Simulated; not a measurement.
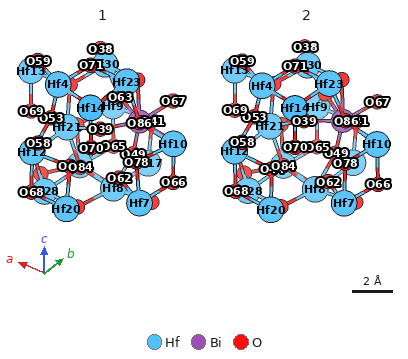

Two geometries of a defect cell of composition Hf30BiO64, drawn at one scale. One is the start of a relaxation, the other its converged end. Style: ball-and-stick. Shown: the atoms within 5.0 Å of the atom that moves most (axes of the cell of the calculation (origin shifted)), from a free direction.

These are results of an electronic-structure code, DFT, PBEsol, PAW, plane waves, not measurements. (plane-wave cutoff 420 eV; k-point mesh 1 × 1 × 1; mesh shifted by (0.25, 0.25, 0.25); collinear spin; atoms relaxed in a fixed cell; force threshold 0.03 eV/Å; at most 80 steps)

Question: Which of the two is the end point?

Answer: Structure 2 is the relaxed one. The energy falls by 2.632 eV per cell of the calculation in 9 geometry steps. Largest force component: 2.4 eV/Å at the start, 0.023 eV/Å at the end. An O atom moves most: 0.44 Å along [1 1 3]. By element the largest moves are O 0.44 Å, Hf 0.14 Å, Bi 0.06 Å. The cell stays as it was. Among the contacts that change: Hf–O 2.252 → 2.069 Å, Hf–Hf 3.469 → 3.309 Å, Hf–O 2.261 → 2.105 Å, Hf–Hf 3.384 → 3.511 Å. Bond angles that change, for instance: Hf–O–Hf 123.9° → 136.5°, Hf–O–Hf 105.9° → 114.2°, Hf–O–Hf 126.6° → 134.7°. The program noted that the starting moments weren't kept. Cost: 19 s on 1 × NVIDIA GB200 with 8 threads of Arm Neoverse-V2, peak memory 2.2 GiB.
